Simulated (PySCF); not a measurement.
**Single-point calculation of GeH2O2**

System: GeH2O2.
Method: RKS-based PBE, Ge def2-TZVP, O def2-TZVP, H def2-TZVP; non-relativistic Hamiltonian; density fitting (PySCF 2.14.0).

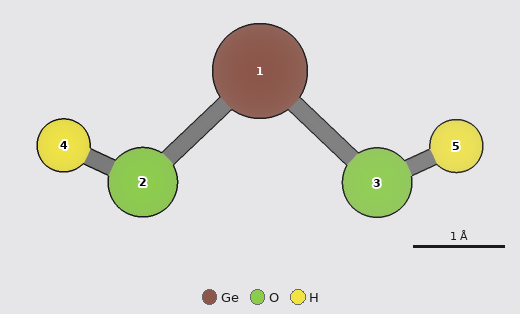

Figure 1. The structure (ball-and-stick view, seen on its broad side; atoms are numbered from 1 in the order of the input). Sticks mark near contacts. Bond lengths as drawn: Ge–O 1.79 Å and H–O 0.96 Å.

## Summary

```tsv
quantity	value
outcome	converged
SCF energy	−2228.308628 hartree
hardware	4 threads of Arm Neoverse N1, 60 GiB of memory available, shared host
wall time	11 s (CPU time 36 s)
peak memory	0.4 GiB
```

## Input
```python
from pyscf import gto, scf, dft
mol = gto.M(atom='''
Ge     0.379780    -0.000000     0.000000
O     -0.849550     1.295700     0.000000
O     -0.849550    -1.295700    -0.000000
H     -0.444880     2.171110    -0.000000
H     -0.444880    -2.171110     0.000000''',
    basis={'Ge': 'def2-TZVP', 'O': 'def2-TZVP', 'H': 'def2-TZVP'},
    charge=0, spin=0)
mf = dft.RKS(mol, xc='PBE')
mf.grids.atom_grid = (50, 194)
aux = {'Ge': 'def2-universal-JKFIT', 'O': 'def2-universal-JKFIT', 'H': 'def2-universal-JKFIT'}
mf = mf.density_fit(auxbasis=aux)
mf.conv_tol = 1e-08
mf.diis_space = 10
mf.max_cycle = 60
mf.init_guess = 'minao'
mf.verbose = 4
mf.kernel()
```

The script is an equivalent of the set-up of the self-consistent field. The run itself was carried out by a driver, which started from the orbitals of the step before it where there was one and computed the further properties.

Launched with:
```bash
OMP_NUM_THREADS=4 python axn.py task.json out
```

## The program's output
```
init E= -2227.8018553961
  HOMO = -0.271489001641214  LUMO = -0.0996202583027497  gap/eV = 4.67679
cycle= 1 E= -2227.95804409303  delta_E= -0.156  |g|= 1.52  |ddm|= 1.84
  HOMO = -0.0346607523789976  LUMO = 0.0065829967915203  gap/eV = 1.12230
cycle= 2 E= -2224.60099533354  delta_E= 3.36  |g|= 4.05  |ddm|= 3.05
  HOMO = -0.210722909017719  LUMO = -0.0652843402273859  gap/eV = 3.95759
cycle= 3 E= -2228.25818031952  delta_E= -3.66  |g|= 0.462  |ddm|= 2.75
  HOMO = -0.218743440531557  LUMO = -0.0817699223107411  gap/eV = 3.72724
cycle= 4 E= -2228.29950195657  delta_E= -0.0413  |g|= 0.267  |ddm|= 0.503
  HOMO = -0.228560197157008  LUMO = -0.0898101308331292  gap/eV = 3.77558
cycle= 5 E= -2228.30763700311  delta_E= -0.00814  |g|= 0.0601  |ddm|= 0.108
  HOMO = -0.222936875366872  LUMO = -0.0839885351226073  gap/eV = 3.78098
cycle= 6 E= -2228.30858371081  delta_E= -0.000947  |g|= 0.0146  |ddm|= 0.0673
  HOMO = -0.224058027558002  LUMO = -0.0848819799779008  gap/eV = 3.78717
cycle= 7 E= -2228.30862537838  delta_E= -4.17e-05  |g|= 0.00371  |ddm|= 0.0109
  HOMO = -0.224171338884724  LUMO = -0.0848360074121217  gap/eV = 3.79151
cycle= 8 E= -2228.30862809616  delta_E= -2.72e-06  |g|= 0.000468  |ddm|= 0.00209
  HOMO = -0.224135617887556  LUMO = -0.0848026341402885  gap/eV = 3.79144
cycle= 9 E= -2228.30862814132  delta_E= -4.52e-08  |g|= 5.07e-05  |ddm|= 0.000392
  HOMO = -0.224138551657504  LUMO = -0.084804856676989  gap/eV = 3.79146
cycle= 10 E= -2228.30862814179  delta_E= -4.72e-10  |g|= 4e-06  |ddm|= 3.23e-05
  HOMO = -0.224138491495261  LUMO = -0.0848043988819356  gap/eV = 3.79147
```

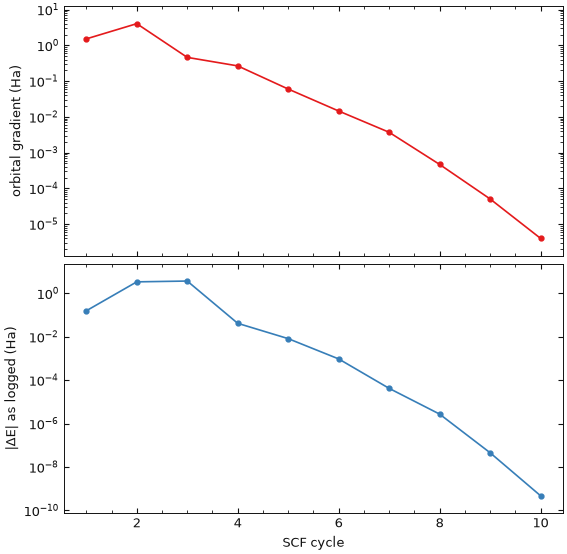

Figure 2. Convergence of the self-consistent field: orbital gradient and size of the energy change against the SCF cycle. The residual comes down, with one marked jump up, by a factor of about 2.5, at step 2.

```
Extra cycle  E= -2228.30862814179  delta_E= -5e-12  |g|= 5.66e-06  |ddm|= 6.68e-06
converged SCF energy = -2228.30862814179
```
